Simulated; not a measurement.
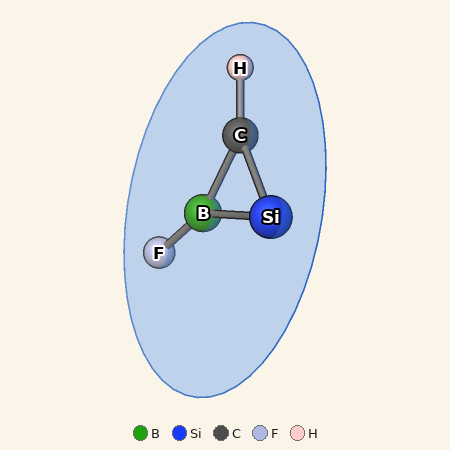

All proper rotation axes (lines) and mirror planes (discs) of the structure are drawn in. Depth is shown by fading: the farther an atom, the more it takes the colour of the background. The species is neutral and a spin doublet. The computed structure is the end point of a PBE0-D4/def2-TZVP optimisation. No frequency run is at hand to confirm it as a minimum.

Question: Name the symmetry elements and the point group.

Answer: It has 1 mirror plane. Point group Cs. The group has 2 operations. The geometry is achiral, and symmetry allows a dipole moment.

Timing: the PBE0-D4/def2-TZVP run behind this (5 atoms in its input) took 21 s on 2 threads of Intel Xeon at 2.6 GHz. The host was shared, so the time is rough. The program was a development build.
